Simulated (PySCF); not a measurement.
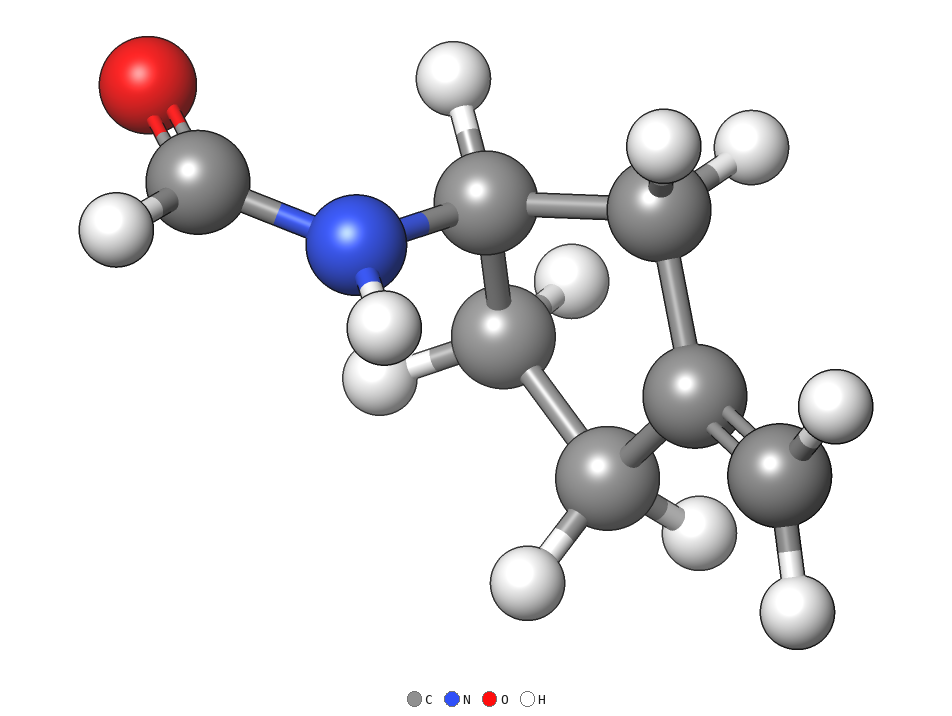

Computed geometry: PBE0-D3(BJ)/def2-SVP optimisation. No frequency run is at hand to confirm it as a minimum.

> Which formula does it have?

C₇H₁₁NO, 20 atoms: 7 carbon, 11 hydrogen, 1 nitrogen and 1 oxygen.

> How many bonds of each kind are drawn?

10 C–H, 6 C–C, 2 C–N, 1 C–O, 1 N–H.

More results for the same structure follow; atom numbers are the same in all pictures, views and colours differ.

Shape

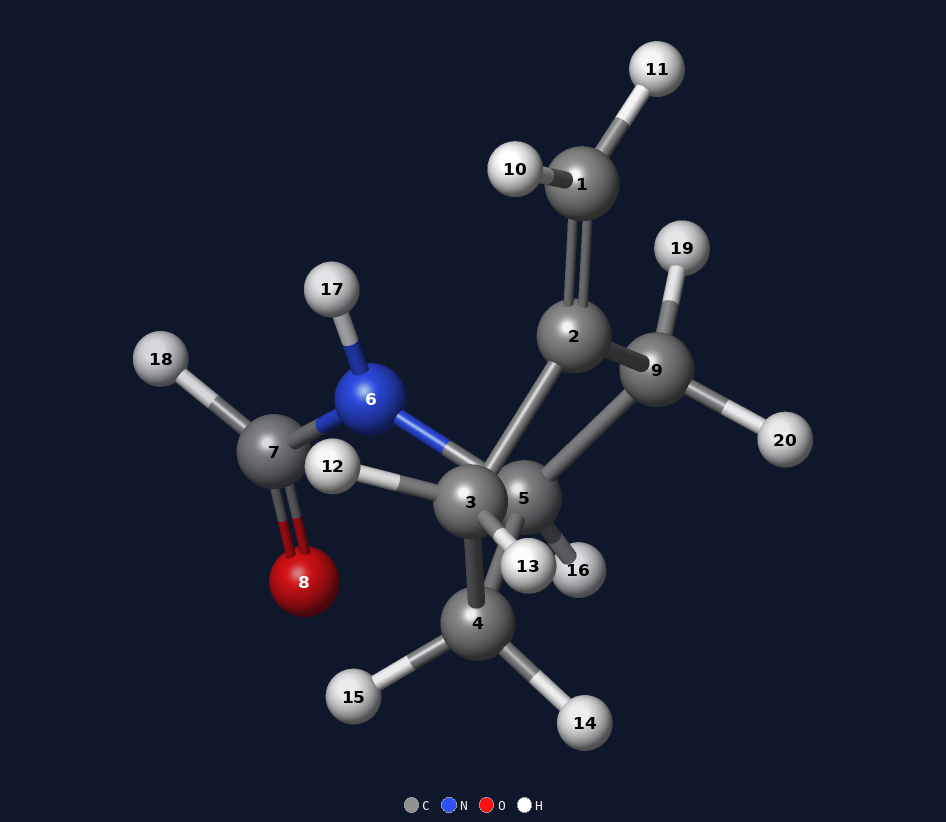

Atoms carry their numbers in the input. No frequency run is at hand to confirm it as a minimum.

> What is the geometry at C7?

C7 has 3 neighbours (N6 at 1.35, O8 at 1.21, H18 at 1.12 Å); the arrangement is trigonal planar.

> Describe the coordination of atom 5.

C5 has 4 neighbours (C4 at 1.54, N6 at 1.45, C9 at 1.53, H16 at 1.10 Å); the arrangement is tetrahedral.

> Describe the coordination of atom 3.

C3 has 4 neighbours (C2 at 1.52, C4 at 1.54, H12 at 1.10, H13 at 1.10 Å); the arrangement is tetrahedral.

> Describe the coordination of atom 4.

C4 has 4 neighbours (C3 at 1.54, C5 at 1.54, H14 at 1.10, H15 at 1.10 Å); the arrangement is tetrahedral.

> What is the dihedral angle C4–C5–C9–C2?

42° in size, that is gauche.

Dipole moment

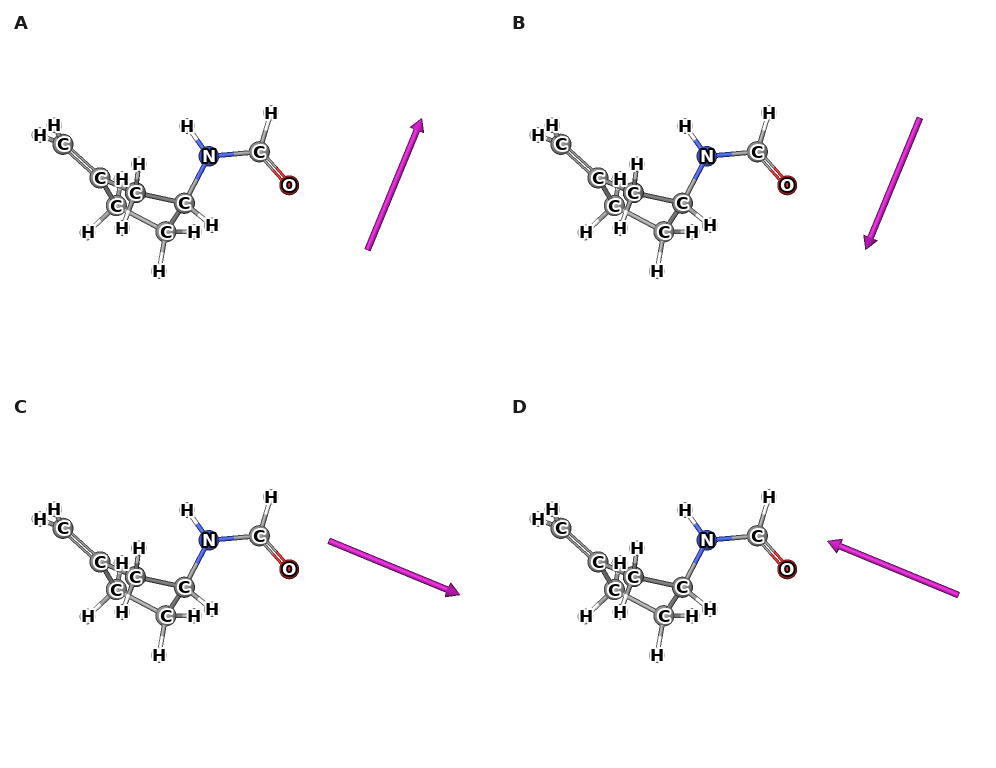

The same molecule four times, each with an arrow. No frequency run is at hand to confirm it as a minimum. Properties computed with PBE0/pcSseg-1 in chloroform (IEF-PCM) (PySCF 2.14.0).

> Which arrow points along the dipole moment, from the negative to the positive end?

D. The dipole moment is 4.23 D.

NMR shielding

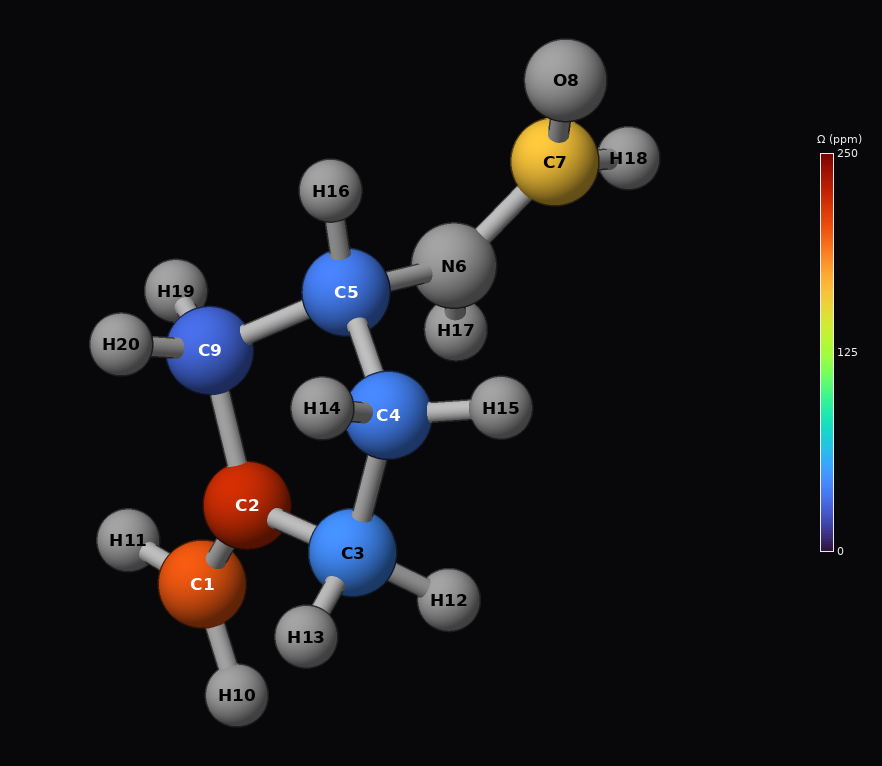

The C atoms are coloured by the span of their shielding tensor. No frequency run is at hand to confirm it as a minimum. Level of theory: GIAO PBE0/pcSseg-1 NMR shielding, non-relativistic, IEF-PCM chloroform (PySCF 2.14.0). Principal shieldings σ11 ≤ σ22 ≤ σ33, span Ω = σ33 − σ11, skew κ = 3(σiso − σ22)/Ω.

Give the shielding tensors of the C atoms.

```json
{"atom": "C1", "σ11": "−43.3", "σ22": "92.7", "σ33": "157.6", "σiso": "69.0", "Ω": "200.9", "κ": "−0.35"}
{"atom": "C2", "σ11": "−90.2", "σ22": "28.5", "σ33": "129.6", "σiso": "22.6", "Ω": "219.8", "κ": "−0.08"}
{"atom": "C3", "σ11": "132.1", "σ22": "153.6", "σ33": "177.4", "σiso": "154.4", "Ω": "45.3", "κ": "0.05"}
{"atom": "C4", "σ11": "130.0", "σ22": "142.7", "σ33": "171.8", "σiso": "148.2", "Ω": "41.7", "κ": "0.39"}
{"atom": "C5", "σ11": "115.6", "σ22": "135.2", "σ33": "155.5", "σiso": "135.5", "Ω": "39.9", "κ": "0.02"}
{"atom": "C7", "σ11": "−68.9", "σ22": "41.2", "σ33": "93.3", "σiso": "21.9", "Ω": "162.2", "κ": "−0.36"}
{"atom": "C9", "σ11": "121.3", "σ22": "147.4", "σ33": "153.2", "σiso": "140.6", "Ω": "31.9", "κ": "−0.64"}
```

Shieldings and span in ppm.

Ring current

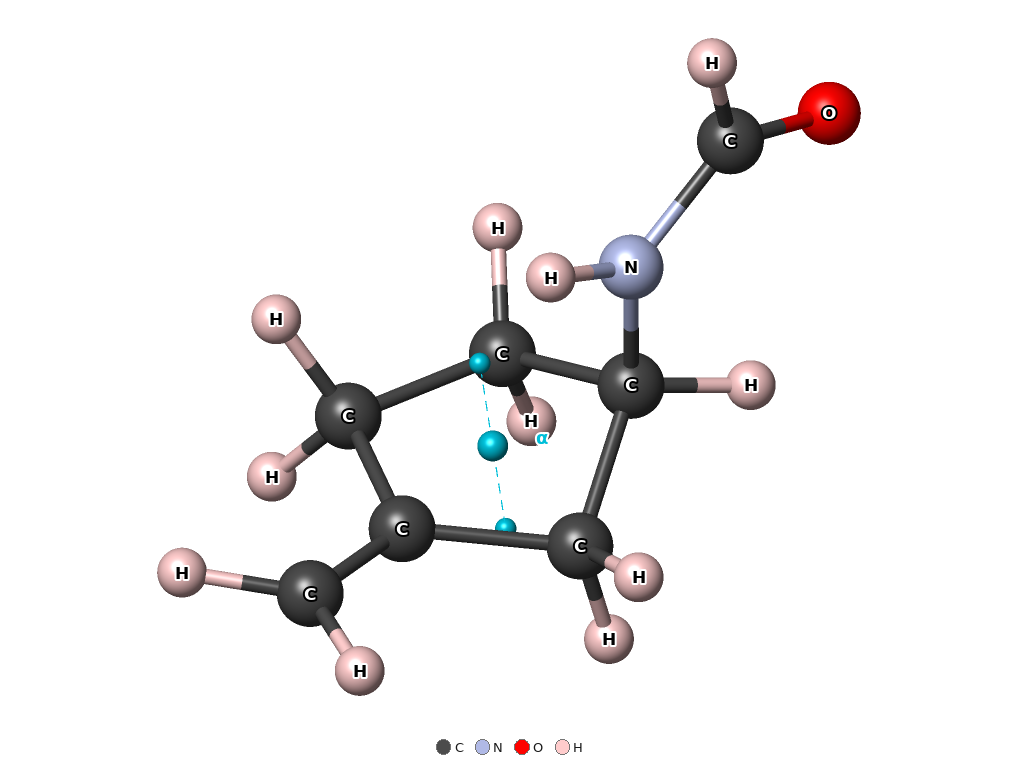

The small points mark where nucleus-independent chemical shifts (NICS) were computed: at the centre of each lettered ring and 1 Å above and below it. No frequency run is at hand to confirm it as a minimum. Method: GIAO PBE0/pcSseg-1 NMR shielding, non-relativistic, IEF-PCM chloroform (PySCF 2.14.0).

Give NICS(0), NICS(1) and the out-of-plane component NICS(1)zz for each ring (means of the two sides).

| ring | members | NICS(0) | NICS(1) | NICS(1)zz |
| --- | --- | --- | --- | --- |
| α | C5 | −2.9 | −3.5 | −4.6 |

Values in ppm.

> What do the values say about the ring currents?

Ring α: weak, as in a non-aromatic ring. NICS is one index among several.

Wall times with 20 atoms in the input: PBE0/pcSseg-1 NMR shielding, 66 s; PBE0-D3(BJ)/def2-SVP geometry optimisation, 9.3 min. They ran on one thread (processor not recorded). The times give a sense of scale, and aren't a controlled comparison.
